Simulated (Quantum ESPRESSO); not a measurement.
# Band gap under strain: 1T-SiO₂ monolayer

Runs of 1T-SiO₂ monolayer, by LDA in Quantum ESPRESSO; each point is a run of its own.

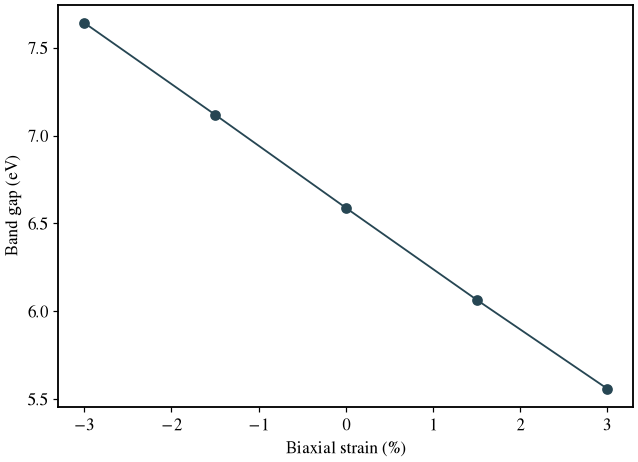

The gap is 6.59 eV in the starting cell, from which the strain counts, 7.64 eV at −3 % and 5.56 eV at +3 %. Among these cells the one at −1.5 % has the lowest energy, so the starting cell isn't quite the equilibrium of this functional. The gaps are taken between the mesh's k-points, so a finer mesh can make them a little smaller.

| Biaxial strain (%) | Band gap (eV) |
| --- | --- |
| −3 | 7.64 |
| −1.5 | 7.12 |
| 0 | 6.59 |
| 1.5 | 6.07 |
| 3 | 5.56 |

Values given without a source come from calculations.

Measured cost: 3.5 min on 2 MPI ranks of Arm Neoverse V1, shared host (Quantum ESPRESSO, whole script of 5 runs, LDA, SiO2, k-mesh 18×18×1, cutoff 40 Ry).

[This study's Quantum ESPRESSO runs used version 7.5.]
